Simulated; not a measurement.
**PtSe2/PtSe2 (1T bilayer): band gap by G0W0 on PBE**

Wanted: the gap of PtSe2/PtSe2 (1T bilayer) with a many-body correction, and the time that it takes.

Main program and level: unnamed code; PBE, then G0W0 on it, plane waves, PAW.

## Step 1: Set-up

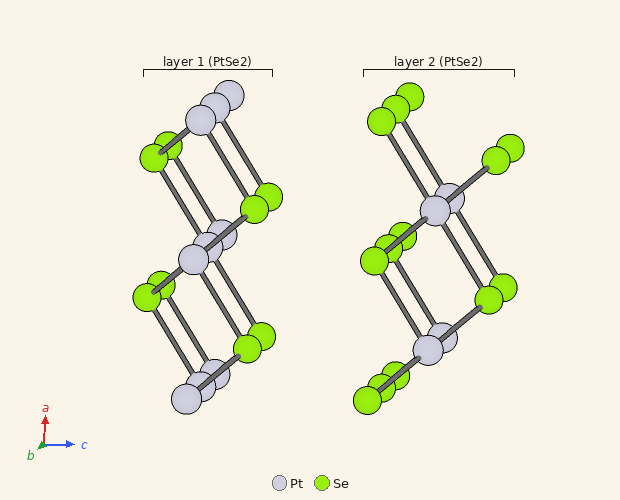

The cell as given, from the side, with the c axis across the page (platinum light grey, selenium green). 2×2×1 cells are drawn. Bonds to atoms that aren't drawn are left out. Some periodic images of atoms are drawn too.

The cell holds 6 atoms: 2 Pt and 4 Se. Cell: a = 3.750 Å, b = 3.750 Å, c = 43.900 Å, α = 90.0°, β = 90.0°, γ = 120.0°. It derives from Pt1Se2. Regions: layer 1 (PtSe2), 3 atoms (1 Pt and 2 Se); layer 2 (PtSe2), 3 atoms (1 Pt and 2 Se). Vacuum lies along c.

The start is a generated structure, not a measured one. At the settings of the band run the largest force is still 0.10 eV/Å. Spin-orbit coupling is left out unless a step names it. The Coulomb interaction is cut off across the vacuum.

## Step 2: Relaxing the structure

The structure is relaxed first.

This step: DFT, PBE-D3(BJ), plane waves, PAW; PAW set soft_1.

input.yaml

```yaml
crystal:
  lattice:
    - [3.75, 0.0, 0.0]
    - [-1.875, 3.2475952642, 0.0]
    - [0.0, 0.0, 43.9]
  atoms:
    - { symbol: Pt, position: [0.0, 0.0, 0.4348519362] }
    - { symbol: Se, position: [0.3333333333, 0.6666666667, 0.4646924829] }
    - { symbol: Se, position: [0.6666666667, 0.3333333333, 0.4050113895] }
    - { symbol: Pt, position: [0.3333333333, 0.6666666667, 0.5651480638] }
    - { symbol: Se, position: [0.6666666667, 0.3333333333, 0.5949886105] }
    - { symbol: Se, position: [0.0, 0.0, 0.5353075171] }
  periodic: [true, true, false]
kpoints:
  mp_grid: { grid: [6, 6, 1] }
hamiltonian:
  xc: pbe
  dispersion: d3bj
  pseudopotentials: { kind: paw, paw: { folder: soft_1 } }
scf:
  occupations: { method: fermi_dirac, width: 0.02 }
relax:
  f_tol: 0.01
  max_steps: 100
  cell: {}
```

The run is started by

```sh
> dft run input.yaml --threads 3 --pin off --max-ram 92160MiB --backend cuda --events-out ev --progress --plain --runs-dir out --devices 1 --max-vram 13GiB
```

Numbers of over 12 decimals in the logs are rounded to 6 here.

The log of the run:

```text
GPUs: using 1 of 1 available (devices: 1).
Engine: dft, x86_64-unknown-linux-gnu
Pseudopotentials: kind: paw
Pseudopotential: Pt, paw, valence charge 18, recommended cutoff 420 eV (normal), soft_1/Pt.paw
Pseudopotential: Se, paw, valence charge 16, recommended cutoff 420 eV (normal), soft_1/Se.paw
Functional definition: PBE
  parameter kappa = 0.804
  parameter beta = 0.066725
  exchange = pbe_x(kappa = kappa, mu = beta*pi^2/3)
  correlation = pbe_c(beta = beta)
device memory: the entry about to start is reckoned to put 4.8 GiB on a device that reports 63.1 GiB free (of which the cap on the GPU budget leaves the run 13.0 GiB)
GPU FFT provider: cuFFT
GPU libraries: cuBLAS 13.8.2, cuFFT 12.4.0, cuSOLVER 12.3.4
Crystal: 6 atoms, lattice volume = 534.635 Å³
Basis set: ecut = 420 eV, 10527 PW (Γ), exchange–correlation on 54×54×600 points (8 copies of the dense FFT grid, shifted against one another)
Bands: 60, of which v1, the nominal top of the filled ones, is band 50 counted from 1 (49 counted from 0)
Symmetry: 12 space group operations
Space group: P-3m1 (ITA 164), of the structure as read, at distance tolerance 8.1e-5 Å
k-points: 7 of 36
Non-local potential: Pt, projectors of the file, l = 0: 3, l = 1: 2, l = 2: 2, l = 3: 1
Non-local potential: Se, projectors of the file, l = 0: 2, l = 1: 2, l = 2: 3, l = 3: 1
PAW form: soft (Blöchl's): semilocal exchange-correlation on the pseudo side does not see the compensation charge
PAW one-centre angular grid: Pt, 590 points (default); XC on 64 Gauss nodes
PAW one-centre angular grid: Se, 590 points (default); XC on 64 Gauss nodes
Initial density: superposition of atomic densities (neutral atoms: chi_scale 0, normalization atom)
Initial wavefunctions: pseudopotential atomic-orbital guess
GPU buffer pool allocated for 218700 grid points (all kernels)
GPU transforms: local potential and band sums: pruned to the plane-wave sphere, on 25×25×300
Functional: x = pbe(κ = 0.804, μ = 0.219515), c = pbe(β = 0.066725)
SCF iter   1: F=—  HF=-46931.826275 eV  |F-HF|=—  |Δ(HF+E_count)|=         —  Δρ=3.90e-2  dr2=9.05e0  ethr=3.10e-3  ⟨swp⟩=13.4  Hψ=2168  notcnv=0
preconditioner: auto → Resta (q_TF=auto, 2.063 Å⁻¹)  ε∞=2.3  [insulator: Δε(μ)=1.371 eV  Ē_g=9.337 eV  σ=0.020 eV  W_gap=1.00  n_scr=94 (ndim 8)  ℏωp=10.7 eV  f_vac=0.730  D(μ)=0.00/eV (n_scr^D=0)  ε∞_Penn≈2.3  vacuum switching on, ρ_ref=6.3e-3 e/Å³]
SCF iter   2: F=—  HF=-46931.221094 eV  |F-HF|=—  |Δ(HF+E_count)|=   6.05e-1  Δρ=2.24e-2  dr2=5.32e0  ethr=3.10e-3  ⟨swp⟩=4.1  Hψ=1037  notcnv=0  defer=42
SCF iter   3: F=—  HF=-46930.248509 eV  |F-HF|=—  |Δ(HF+E_count)|=   9.73e-1  Δρ=9.11e-3  dr2=1.88e-1  ethr=3.10e-3  ⟨swp⟩=3.0  Hψ=772  notcnv=0  defer=30
SCF iter   4: F=—  HF=-46930.223411 eV  |F-HF|=—  |Δ(HF+E_count)|=   2.51e-2  Δρ=1.69e-3  dr2=1.31e-1  ethr=1.88e-4  ⟨swp⟩=3.4  Hψ=812  notcnv=0  defer=38
SCF iter   5: F=—  HF=-46930.215305 eV  |F-HF|=—  |Δ(HF+E_count)|=   8.11e-3  Δρ=9.05e-4  dr2=3.44e-2  ethr=1.31e-4  ⟨swp⟩=3.3  Hψ=632  notcnv=0  defer=38
SCF iter   6: F=—  HF=-46930.212872 eV  |F-HF|=—  |Δ(HF+E_count)|=   2.43e-3  Δρ=3.41e-4  dr2=1.50e-3  ethr=3.44e-5  ⟨swp⟩=3.0  Hψ=622  notcnv=0  defer=38
SCF iter   7: F=—  HF=-46930.213019 eV  |F-HF|=—  |Δ(HF+E_count)|=   1.47e-4  Δρ=1.32e-4  dr2=5.32e-4  ethr=1.50e-6  ⟨swp⟩=2.4  Hψ=543  notcnv=0  defer=38
SCF iter   8: F=—  HF=-46930.212674 eV  |F-HF|=—  |Δ(HF+E_count)|=   3.45e-4  Δρ=2.48e-5  dr2=1.16e-5  ethr=5.32e-7  ⟨swp⟩=2.6  Hψ=560  notcnv=0  defer=38
SCF iter   9: F=—  HF=-46930.212993 eV  |F-HF|=—  |Δ(HF+E_count)|=   3.19e-4  Δρ=8.57e-6  dr2=5.11e-7  ethr=1.16e-8  ⟨swp⟩=3.6  Hψ=920  notcnv=0  defer=38
SCF iter  10: F=-46930.212993 eV  HF=-46930.212993 eV  |F-HF|=4.20e-8  |Δ(HF+E_count)|=   2.40e-7  Δρ=1.75e-6  dr2=3.51e-8  ethr=1.00e-10  ⟨swp⟩=7.0  Hψ=1902  notcnv=0
SCF 1 converged in 10 iterations: F = -46930.212993 eV  dr2 = 3.51e-8
  greatest PAW one-centre occupation: 1.000 electrons in one spin orbital (limit 2), on the Pt atom at site 3 (counted from 0), in its partial waves of l = 0
relax step   1: F+E_penalty+E_count = -46930.21299326 eV  Δ(F+E_penalty+E_count) = +0.000e0 eV  max|allowed force component| = 9.485e-2 eV/Å  Δτ_max = 0.0000 Å  P = -2.723 N/m  Ω = 534.635 Å³  fix = [c, alpha, beta]  reactions: c -0.000 N/m  (10 SCF iters, dr2 threshold 1.00e-7 eV, accepted)
[...]
relax step   2: F+E_penalty+E_count = -46930.22435627 eV  Δ(F+E_penalty+E_count) = -1.136e-2 eV  max|allowed force component| = 1.124e-1 eV/Å  Δτ_max = 0.1914 Å  P = +0.933 N/m  Ω = 519.415 Å³  energy of the carried Pulay correction = +9.268e-4 eV  fix = [c, alpha, beta]  reactions: c +0.000 N/m  (10 SCF iters, dr2 threshold 6.00e-7 eV, accepted)
[...]
relax step   3: F+E_penalty+E_count = -46930.23269981 eV  Δ(F+E_penalty+E_count) = -8.344e-3 eV  max|allowed force component| = 1.604e-1 eV/Å  Δτ_max = 0.1775 Å  P = +1.262 N/m  Ω = 518.644 Å³  energy of the carried Pulay correction = +9.745e-4 eV  fix = [c, alpha, beta]  reactions: c +0.000 N/m  (10 SCF iters, dr2 threshold 6.00e-7 eV, accepted)
[...]
relax step   4: F+E_penalty+E_count = -46930.24005127 eV  Δ(F+E_penalty+E_count) = -7.351e-3 eV  max|allowed force component| = 8.508e-2 eV/Å  Δτ_max = 0.0585 Å  P = -0.217 N/m  Ω = 521.677 Å³  energy of the carried Pulay correction = +7.874e-4 eV  fix = [c, alpha, beta]  reactions: c -0.000 N/m  (8 SCF iters, dr2 threshold 6.00e-7 eV, accepted)
[...]
relax step   5: F+E_penalty+E_count = -46930.24076032 eV  Δ(F+E_penalty+E_count) = -7.090e-4 eV  max|allowed force component| = 7.303e-2 eV/Å  Δτ_max = 0.0501 Å  P = +0.237 N/m  Ω = 523.996 Å³  energy of the carried Pulay correction = +6.450e-4 eV  fix = [c, alpha, beta]  reactions: c +0.000 N/m  (8 SCF iters, dr2 threshold 4.52e-7 eV, accepted)
[...]
relax step   6: F+E_penalty+E_count = -46930.24175872 eV  Δ(F+E_penalty+E_count) = -9.984e-4 eV  max|allowed force component| = 2.391e-3 eV/Å  Δτ_max = 0.0119 Å  P = -0.004 N/m  Ω = 523.202 Å³  energy of the carried Pulay correction = +6.937e-4 eV  fix = [c, alpha, beta]  reactions: c -0.000 N/m  (6 SCF iters, dr2 threshold 3.33e-7 eV, accepted)
[...]
relax step   7: F+E_penalty+E_count = -46930.24103949 eV  Δ(F+E_penalty+E_count) = +7.192e-4 eV  max|allowed force component| = 2.620e-3 eV/Å  Δτ_max = 0.0000 Å  P = -0.002 N/m  Ω = 523.202 Å³  fix = [c, alpha, beta]  reactions: c -0.000 N/m  stress off target by 1.85e-3 N/m on what of the cell is left free  SCF on the basis re-selected at this cell (its energy is not comparable with the rows above)  (8 SCF iters)
basis re-selected at this cell: Δ(F+E_penalty+E_count) = +7.192e-4 eV, ΔP = +0.002 N/m vs the last step (what re-selecting the basis moved, of the pressure what is left beyond the Pulay correction that the steps carried, after the strain that the cell walked since its last selection, with what the two solves' SCF thresholds leave and, on support functions, any second-order correction that the steps lacked; it is no measure of the basis error at this ecutwfc). The dense FFT grid was sized anew with the basis: this SCF ran on 25×25×300 points, the steps before it on 27×27×300, so part of this shift can come from that change (see relax.cell in the input reference). [rest of the remark cut]
SCF converged after 8 iterations
Free energy (F): -46930.241039 eV
Harris-Foulkes:  -46930.241039 eV  (|F-HF|=3.93e-10)
Internal energy: -46930.241039 eV  (E = F + TS)
E sigma→0 (E₀):  -46930.241039 eV
Fermi energy:    -4.746759 eV
--- Per-component energies (eV) ---
  E_band       = -3696.926948
  E_kinetic    = 1633.750828
  E_local      = -585754.888702  (includes V_loc(G=0)·N_el)
  E_nonlocal   = -1008.897680
  E_hartree    = 291863.510073
  E_xc         = -804.756306
  E_vxc        = -903.872245  (∫ρ·V_xc dr)
  E_paw        = -27488.933398  (= ΣΔE_a)
  E_vpaw       = -1390.039510  (= ΣTr[D̂ρ^β])
  E_aug_tail   = 0.000766  (compensation charges beyond the density's cutoff)
  E_ewald      = 274632.152303
  E_disp       = -2.178923  (pairwise vdW)
  E_smearing   = -0.000000  (= −TS)
  E_closure    = 0.000000  (closes the sum)
  Σ components = -46930.241039   (vs F -46930.241039, Δ=0.00e0)
--- Forces (eV/Å), atoms counted from 1 ---
  atom   1  Pt    -0.00000000    -0.00000000     0.00086275
  atom   2  Se    -0.00000000    -0.00000000    -0.00012017
  atom   3  Se     0.00000000     0.00000000    -0.00261970
  atom   4  Pt     0.00000000     0.00000000    -0.00086275
  atom   5  Se    -0.00000000    -0.00000000     0.00261970
  atom   6  Se     0.00000000     0.00000000     0.00012017
  max |Σ_I F_I| component: 5.78e-19 eV/Å
--- 2D stress c σ (N/m, compression-positive) ---
       -0.001850       0.000000      -0.000000
        0.000000      -0.001850       0.000000
       -0.000000       0.000000      -0.000000
  P = ½ c Tr σ = -0.0018 N/m
--- Band table (eV; the first three rows and the last of 7) ---
  k-point 0: bands = [... 46 lower, -5.7699, -5.6287, -5.6287, -5.5011, -2.7966, -2.7966, -2.6679, -2.6679, ... 6 higher]
  k-point 1: bands = [... 46 lower, -5.8689, -5.8481, -5.6820, -5.2331, -4.0937, -3.7967, -3.1566, -2.9430, ... 6 higher]
  k-point 2: bands = [... 46 lower, -6.6057, -6.4913, -6.4478, -6.0830, -4.1533, -3.4445, -3.2588, -2.9467, ... 6 higher]
  k-point 6: bands = [... 46 lower, -6.7206, -6.6169, -6.6158, -6.6158, -4.2808, -3.9191, -3.9191, -3.5490, ... 6 higher]
  ° read free of the cell's end (the report's vacuum.weakly_bound_levels)
--- Relaxed structure (6 steps of the walk, 6 accepted, 1 SCFs on fresh bases) ---
  F+E_penalty+E_count = -46930.24103949 eV   max|allowed force component| = 2.620e-3 eV/Å   (the final SCF, on the basis selected at the relaxed cell)
  cell:  # Å, volume = 523.2024 Å³
    - [3.709687, 0.0, 0]
    - [-1.854844, 3.212683, 0]
    - [0, 0, 43.9]
  atoms:
    - { symbol: Pt, position: [3.3027230644979703e-18, 9.436351612851325e-19, 0.436738] }
    - { symbol: Se, position: [0.333333, 0.666667, 0.466751] }
    - { symbol: Se, position: [0.666667, 0.333333, 0.406527] }
    - { symbol: Pt, position: [0.333333, 0.666667, 0.563262] }
    - { symbol: Se, position: [0.666667, 0.333333, 0.593473] }
    - { symbol: Se, position: [-3.604723786712753e-18, -1.0299210819179349e-18, 0.533249] }
```

It took 19 s on 1 × NVIDIA H100 80GB HBM3 (shared by 6 runs) with 3 threads of AMD EPYC 7R13 (Zen 3), shared host; peak memory 1.1 GiB.

Step by step:

| step | energy less that of the first step (eV) | largest force component (eV/Å) | volume (Å³) |
| --- | --- | --- | --- |
| 1 | 0.0000 | 0.0948 | 534.64 |
| 2 | -0.0114 | 0.1124 | 519.42 |
| 3 | -0.0197 | 0.1604 | 518.64 |
| 4 | -0.0271 | 0.0851 | 521.68 |
| 5 | -0.0278 | 0.0730 | 524.00 |
| 6 | -0.0288 | 0.0024 | 523.20 |
| 7* | -0.0280 | 0.0026 | 523.20 |

Relaxation steps marked * repeat the geometry before them on a plane-wave basis chosen anew for their cell, so energy and pressure can jump there.

Forces are held to the 12 operations that the run works with; a distortion that breaks them can't arise in this run.

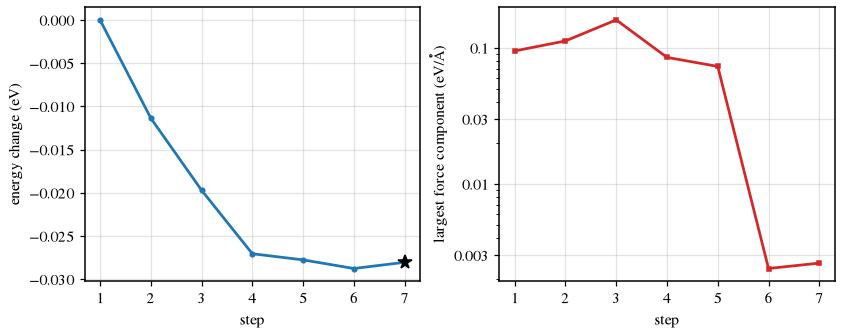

Energy and largest force along the relaxation. Stars mark steps on a basis chosen anew.

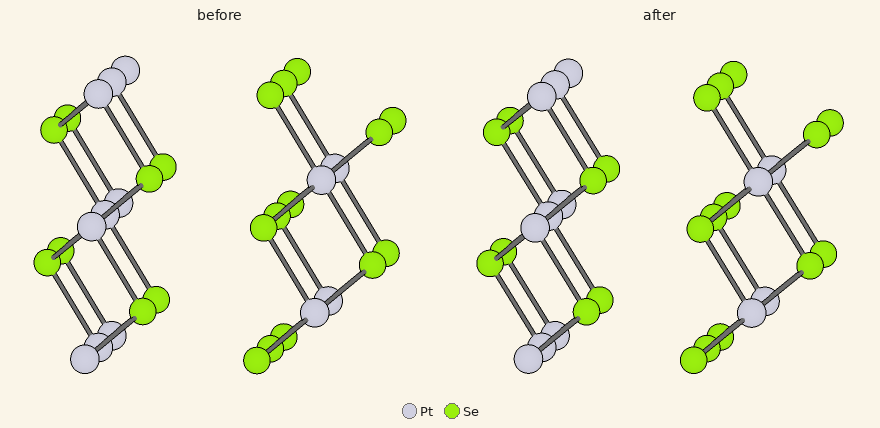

Before and after, at one scale. Bonds to atoms that aren't drawn are left out.

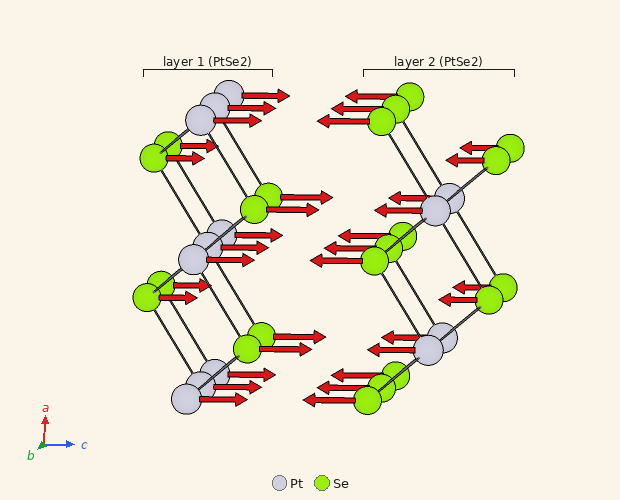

Displacements in the relaxation, exaggerated, measured against the changing cell; the longest in the cell stands for 0.09 Å. Bonds to atoms that aren't drawn are left out. 2×2×1 cells are drawn. Some periodic images of atoms are drawn too.

| cell as run | before | after | change |
| --- | --- | --- | --- |
| a (Å) | 3.750 | 3.710 | -1.1 % |
| b (Å) | 3.750 | 3.710 | -1.1 % |

The atoms that moved most (Å, along periodic axes as changes of fractional coordinates times the final cell, across vacuum about the mean position):

| atom | dx | dy | dz | length |
| --- | --- | --- | --- | --- |
| Se2 | 0.000 | 0.000 | 0.090 | 0.090 |
| Se6 | 0.000 | 0.000 | -0.090 | 0.090 |
| Pt1 | 0.000 | 0.000 | 0.083 | 0.083 |
| Pt4 | 0.000 | 0.000 | -0.083 | 0.083 |
| Se5 | 0.000 | 0.000 | -0.067 | 0.067 |
| Se3 | 0.000 | 0.000 | 0.067 | 0.067 |

The relaxed structure:

```xyz
6
Lattice="3.7097 0.0000 0.0000 -1.8548 3.2127 0.0000 0.0000 0.0000 43.9000" Properties=species:S:1:pos:R:3
Pt    0.0000    0.0000   19.1728
Se    0.0000    2.1418   20.4904
Se    1.8548    1.0709   17.8465
Pt    0.0000    2.1418   24.7272
Se    1.8548    1.0709   26.0535
Se    0.0000    0.0000   23.4096
```

The program's warnings for this run: band table not solved further.

(Part 1 of 3 ends here.)

[Paths, hosts, dates, memory and timing lines, banners, echoed tables and standing remarks are left out of the program output.]

[Logs are printed without paths, hosts, clocks, repeated set-up lines and the standing remarks that a program may print on its own settings, such as how far it seeks lower states.]

[Runs of the session that timed out or met a known fault of the program may be left out.]

[Cells called generated may have been cut or substituted from an entry of the Crystallography Open Database or the Materials Project.]

[Hosts, paths, dates, database ids (printed as entryN), source tags and the programs' standing remarks are cut or masked in the printed files.]
